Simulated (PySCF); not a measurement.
# C2H7FOSi3 (SMILES O=C1[SiH2][SiH2][SiH2][C@H]1F): what the fields show

Input file:

```
{"job": {"kind": "nmr", "xc": "PBE0", "basis": "pcSseg-1"}, "charge": 0, "multiplicity": 1}
O      0.051739     2.155539    -1.273296
C      0.322189     1.390326    -0.369740
Si     1.767948     0.113715    -0.465881
Si     0.290892    -1.703550    -0.364873
Si    -1.613134    -0.474297     0.229038
C     -0.620880     1.126461     0.749390
F      0.090831     0.743186     1.885886
H      2.651412     0.293745     0.684737
H      2.508379     0.394031    -1.694408
H      0.096653    -2.438468    -1.624759
H      0.639097    -2.751182     0.605304
H     -2.411899    -0.782400     1.417859
H     -2.539900    -0.052395    -0.823407
H     -1.234007     1.984815     1.021983
```

Launched as:

```sh
OMP_NUM_THREADS=1 python probes_run.py task.json out
```

Geometry: GFN2-xTB.

These are results of PySCF, PBE0/pcSseg-1, SCF density, gas phase, non-relativistic, not measurements.

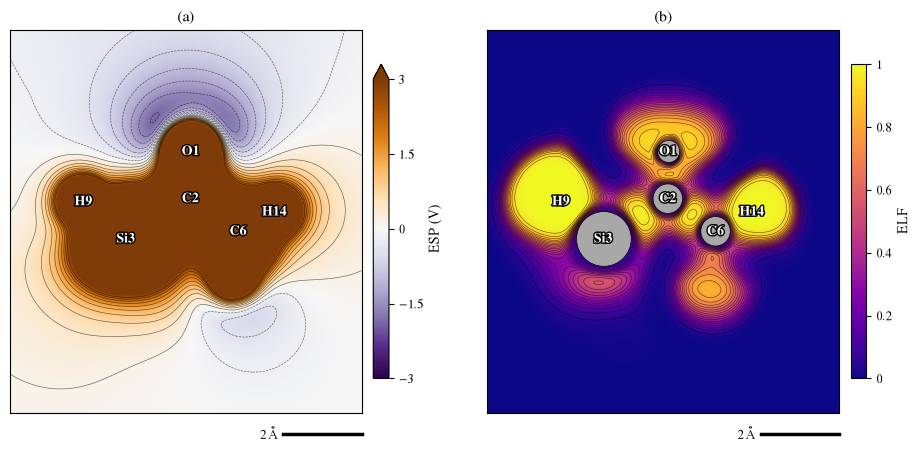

Figure 1. (a) molecular electrostatic potential; (b) ELF on the plane of atoms C2, Si3 and H9. Grey discs cover the atomic cores in the ELF map.

What does the map show?

Answer.
- The plane passes through O, C, Si and H nuclei.
- C–O (1.21 Å): the ELF peaks at about 0.85 between the atoms (a multiple bond).
- C–C (1.49 Å): the ELF peaks at about 0.95 between the atoms, as expected for a covalent bond.
- C–Si (1.93 Å): the ELF peaks at about 1 between the atoms; a shared electron pair.
- C–H (1.09 Å): the ELF climbs to about 1 towards the hydrogen, as it does in any bond to H: a covalent bond by its length.
- Si–H (1.46 Å): the ELF climbs to about 1 towards the hydrogen.
- The ELF also peaks beside F7 and O1, away from the bonds: lone-pair regions.
- In this plane, outside the dense part of the molecule, the potential is most negative (−1.9 V) near O1.

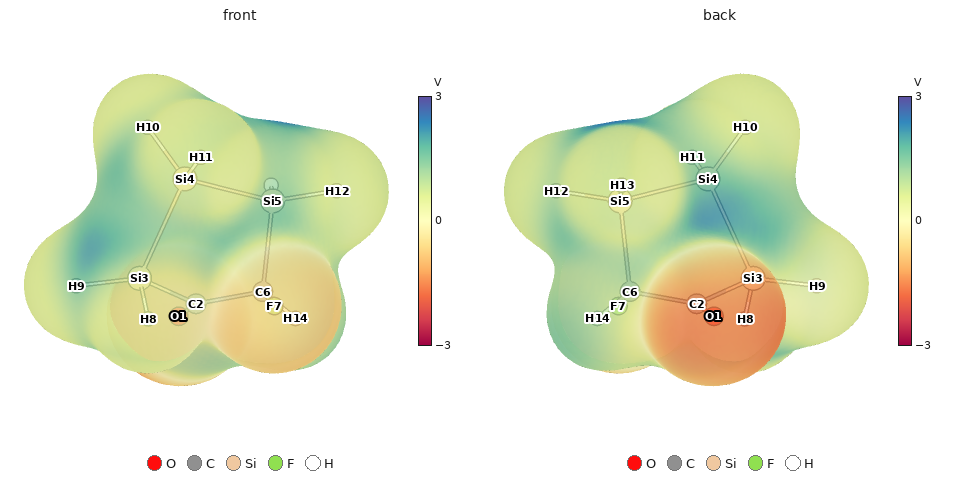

Figure 2. The molecular electrostatic potential painted on the density surface at 0.004 e/bohr³, seen from the front and from behind; the colour scale runs from red (negative) to blue (positive).

Describe the electrostatic potential map.

Answer. The most negative region (about −1.7 V) lies over O1, the most positive (about +2.4 V) over Si5. O1 is a likely acceptor of a hydrogen bond.

What dipole moment does the calculation give?

Answer. Its dipole moment is 2.08 D.

Timing: the PBE0/pcSseg-1 NMR shielding run behind this (14 atoms in its input) took 57 s of wall time on one thread of Arm Neoverse N1, with a peak memory of 0.74 GiB. The host was shared with other jobs, which can slow a run.
